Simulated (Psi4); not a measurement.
**Run report: C₂HF₃, single-point calculation**

The run: single-point calculation of C₂HF₃. Method and program: wB97X-D/cc-pVDZ, RKS (Psi4 1.11).

The geometry comes from this level: PBE0-D4/def2-TZVP.

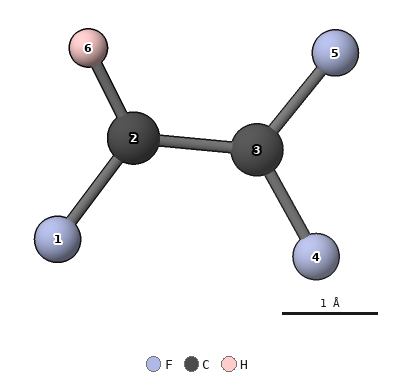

*The input geometry (ball-and-stick view, seen on its broad side; atoms are numbered from 1 in the order of the input).*

Bond lengths as drawn: C–C 1.32 Å, C–F 1.31 to 1.33 Å and C–H 1.08 Å.

**Key numbers**

| quantity | value |
| --- | --- |
| outcome | converged |
| total energy | −376.194623 hartree |
| dispersion energy | −0.000953 hartree |
| basis functions | 75 |
| HOMO | −9.19 eV |
| LUMO | 2.80 eV |
| dipole moment | 1.17 D |
| hardware | 1 thread of AMD EPYC (Zen 5), 24 GiB of memory available, shared host |
| wall time | 3.6 s |
| peak memory | 0.5 GiB |

**Input file (job.in)**
```
memory 1600 MB

molecule m {
  0 1
  F     -0.886000    -0.775600     1.311900
  C     -0.353300     0.181600     0.553600
  C      0.342700    -0.121300    -0.526600
  F      0.577800    -1.334100    -0.955300
  F      0.885500     0.787000    -1.303100
  H     -0.524600     1.198400     0.873400
  symmetry c1
}

set {
  basis         cc-pVDZ
  reference     rks
  scf_type      df
  diis_max_vecs 4
}

energy_value, wavefunction = energy("wb97x-d", return_wfn=True)
```

Launched with:
```bash
psi4 -i job.in -o job.out -n 1
```

**Log**
```
Psi4 1.11 release

   => Loading Basis Set <=

    Name: CC-PVDZ
    Role: ORBITAL
    Keyword: BASIS

   => WB97X-D: Empirical Dispersion <=

    Chai and Head-Gordon Dispersion Correction

        s6 =       1.000000

         ---------------------------------------------------------
                                   SCF
                              RKS Reference
                        1 Threads,   1525 MiB Core
         ---------------------------------------------------------

  ==> Geometry <==

    Molecular point group: c1
    Full point group: C1

    Geometry (in Angstrom), charge = 0, multiplicity = 1:

       Center              X                  Y                   Z               Mass
    ------------   -----------------  -----------------  -----------------  -----------------
         F           -1.011749896870    -0.492710342558     1.516499187195    18.998403162730
         C           -0.479049896870     0.464489657442     0.758199187195    12.000000000000
         C            0.216950103130     0.161589657442    -0.322000812805    12.000000000000
         F            0.452050103130    -1.051210342558    -0.750700812805    18.998403162730
         F            0.759750103130     1.069889657442    -1.098500812805    18.998403162730
         H           -0.650349896870     1.481289657442     1.077999187195     1.007825032230

  Running in c1 symmetry.

  Rotational constants: A =      0.35831  B =      0.12958  C =      0.09516 [cm^-1]
  Rotational constants: A =  10741.85044  B =   3884.60879  C =   2852.90418 [MHz]
  Nuclear repulsion =  173.973934715587177

  Charge       = 0
  Multiplicity = 1
  Electrons    = 40
  Nalpha       = 20
  Nbeta        = 20

  ==> Algorithm <==

  SCF Algorithm Type is DF.
  DIIS enabled.
  MOM disabled.
  Fractional occupation disabled.
  Guess Type is SAD.
  Energy threshold   = 1.00e-06
  Density threshold  = 1.00e-06
  Integral threshold = 1.00e-12

  ==> Primary Basis <==

  Basis Set: CC-PVDZ
    Blend: CC-PVDZ
    Number of shells: 33
    Number of basis functions: 75
    Number of Cartesian functions: 80
    Spherical Harmonics?: true
    Max angular momentum: 2

  ==> DFT Potential <==

   => LibXC <=

    Version 7.1.2

   => Composite Functional: WB97X-D <=

    wB97X-D Hyb-GGA Exchange-Correlation Functional

    Deriv               =              1
    GGA                 =           TRUE
    Meta                =          FALSE

    Exchange Hybrid     =           TRUE
    MP2 Hybrid          =          FALSE

   => Exchange-Correlation Functionals <=

    1.0000   wB97X-D range-separated functional

   => Exact (HF) Exchange <=

    0.7780            HF,LR [omega = 0.2000]
    0.2220               HF

   => LibXC Density Thresholds  <==

    XC_HYB_GGA_XC_WB97X_D:  1.00E-14

   => Molecular Quadrature <=

    Radial Scheme          =       TREUTLER
    Pruning Scheme         =           NONE
    Nuclear Scheme         =       TREUTLER

    Blocking Scheme        =         OCTREE
    BS radius alpha        =              1
    Pruning alpha          =              1
    Radial Points          =             75
    Spherical Points       =            302
    Total Points           =         129798
    Total Blocks           =           1047
    Max Points             =            256
    Max Functions          =             75
    Weights Tolerance      =       1.00E-15

   => Loading Basis Set <=

    Name: (CC-PVDZ AUX)
    Role: JKFIT
    Keyword: DF_BASIS_SCF

  ==> Integral Setup <==

  DFHelper Memory: AOs need 0.048 GiB; user supplied 0.886 GiB.
  SCF_SUBTYPE=INCORE selected. In-core MEM_DF algorithm will be used.
  Using in-core AOs.

  ==> MemDFJK: Density-Fitted J/K Matrices <==

    J tasked:                   Yes
    K tasked:                   Yes
    wK tasked:                  Yes
    Omega:                2.000E-01
    Memory [MiB]:               906
    Algorithm:                 Core
    Schwarz Cutoff:           1E-12
    Mask sparsity (%):       2.8089
    Fitting Condition:        1E-10

   => Auxiliary Basis Set <=

  Basis Set: (CC-PVDZ AUX)
    Blend: CC-PVDZ-JKFIT
    Number of shells: 129
    Number of basis functions: 373
    Number of Cartesian functions: 430
    Spherical Harmonics?: true
    Max angular momentum: 3

  Cached 100.0% of DFT collocation blocks in 0.232 [GiB].

  Minimum eigenvalue in the overlap matrix is 2.7777234451E-03.
  Reciprocal condition number of the overlap matrix is 6.7606624670E-04.
    Using symmetric orthogonalization.

  ==> Pre-Iterations <==

  SCF Guess: Superposition of Atomic Densities via on-the-fly atomic UHF (no occupation information).

   -------------------------
    Irrep   Nso     Nmo
   -------------------------
     A         75      75
   -------------------------
    Total      75      75
   -------------------------

  ==> Iterations <==

                           Total Energy        Delta E     RMS |[F,P]|

   @DF-RKS iter SAD:  -375.78634600097865   -3.75786e+02   0.00000e+00
   @DF-RKS iter   1:  -376.13208643928687   -3.45740e-01   5.25135e-03 DIIS/ADIIS
   @DF-RKS iter   2:  -376.15348741040231   -2.14010e-02   4.51741e-03 DIIS/ADIIS
   @DF-RKS iter   3:  -376.19348515885582   -3.99977e-02   6.80041e-04 DIIS/ADIIS
   @DF-RKS iter   4:  -376.19455942675461   -1.07427e-03   1.53604e-04 DIIS/ADIIS
   @DF-RKS iter   5:  -376.19460930012161   -4.98734e-05   7.80585e-05 DIIS
   @DF-RKS iter   6:  -376.19462165921340   -1.23591e-05   1.73294e-05 DIIS
   @DF-RKS iter   7:  -376.19462259628028   -9.37067e-07   7.04905e-06 DIIS
   @DF-RKS iter   8:  -376.19462270542425   -1.09144e-07   3.50762e-06 DIIS
   @DF-RKS iter   9:  -376.19462273059600   -2.51717e-08   1.70425e-06 DIIS
   @DF-RKS iter  10:  -376.19462273714953   -6.55353e-09   8.15363e-07 DIIS
  Energy and wave function converged.

  ==> Post-Iterations <==

   Electrons on quadrature grid:
      Ntotal   =   40.0000062708 ; deviation = 6.271e-06

    Orbital Energies [Eh]
    ---------------------

    Doubly Occupied:

       1A    -24.878694     2A    -24.877755     3A    -24.848221
       4A    -10.471024     5A    -10.388440     6A     -1.413310
       7A     -1.353833     8A     -1.343064     9A     -0.895395
      10A     -0.749061    11A     -0.690520    12A     -0.670287
      13A     -0.632965    14A     -0.607901    15A     -0.557118
      16A     -0.554016    17A     -0.547313    18A     -0.526261
      19A     -0.481108    20A     -0.337680

    Virtual:

      21A      0.102778    22A      0.149466    23A      0.180427
      24A      0.240730    25A      0.373354    26A      0.408162
      27A      0.523625    28A      0.536447    29A      0.573970
      30A      0.614070    31A      0.620444    32A      0.655128
      33A      0.750615    34A      0.801620    35A      1.011103
      36A      1.013500    37A      1.100313    38A      1.121078
      39A      1.149870    40A      1.224025    41A      1.283508
      42A      1.327846    43A      1.365837    44A      1.395625
      45A      1.398089    46A      1.403331    47A      1.445670
      48A      1.482233    49A      1.643431    50A      1.707497
      51A      1.726265    52A      1.771817    53A      1.907553
      54A      1.984925    55A      2.035750    56A      2.324685
      57A      2.408646    58A      2.426580    59A      2.485175
      60A      2.763687    61A      3.594850    62A      3.602775
      63A      3.613179    64A      3.636789    65A      3.650370
      66A      3.666340    67A      3.734119    68A      3.797424
      69A      3.842083    70A      3.940847    71A      3.993137
      72A      4.108382    73A      4.136888    74A      4.278838
      75A      4.410164

    Final Occupation by Irrep:
              A
    DOCC [    20 ]
    NA   [    20 ]
    NB   [    20 ]

  @DF-RKS Final Energy:  -376.19462273714953

   => Energetics <=

    Nuclear Repulsion Energy =            173.9739347155871769
    One-Electron Energy =                -866.1651746866372150
    Two-Electron Energy =                 346.0338618724264848
    DFT Exchange-Correlation Energy =     -30.0362913978284887
    Empirical Dispersion Energy =          -0.0009532406975235
    VV10 Nonlocal Energy =                  0.0000000000000000
    Total Energy =                       -376.1946227371495297

Computation Completed

Properties will be evaluated at   0.000000,   0.000000,   0.000000 [a0]

Properties computed using the SCF density matrix

 Multipole Moments:

 ------------------------------------------------------------------------------------
     Multipole            Electronic (a.u.)      Nuclear  (a.u.)        Total (a.u.)
 ------------------------------------------------------------------------------------

 L = 1.  Multiply by 2.5417464519 to convert [e a0] to [Debye]
 Dipole X            :          0.7757679           -0.7984015           -0.0226336
 Dipole Y            :         -1.3791861            1.8358430            0.4566570
 Dipole Z            :         -1.2637201            1.3244476            0.0607275
 Magnitude           :                                                    0.4612328

 ------------------------------------------------------------------------------------

	total time  =          2 seconds =       0.03 minutes

    Psi4 run time: 0:00:02.77
```

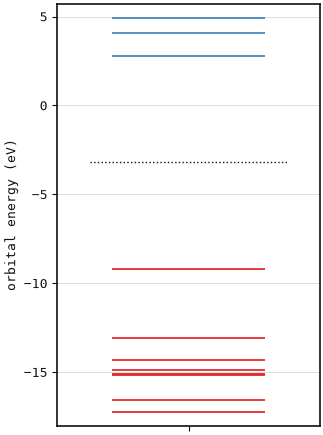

*Orbital energies near the frontier; the dotted line parts filled from empty levels, and levels within 0.02 eV of each other stand side by side.*

Highest filled −9.19 eV, lowest empty 2.80 eV, 11.99 eV apart.
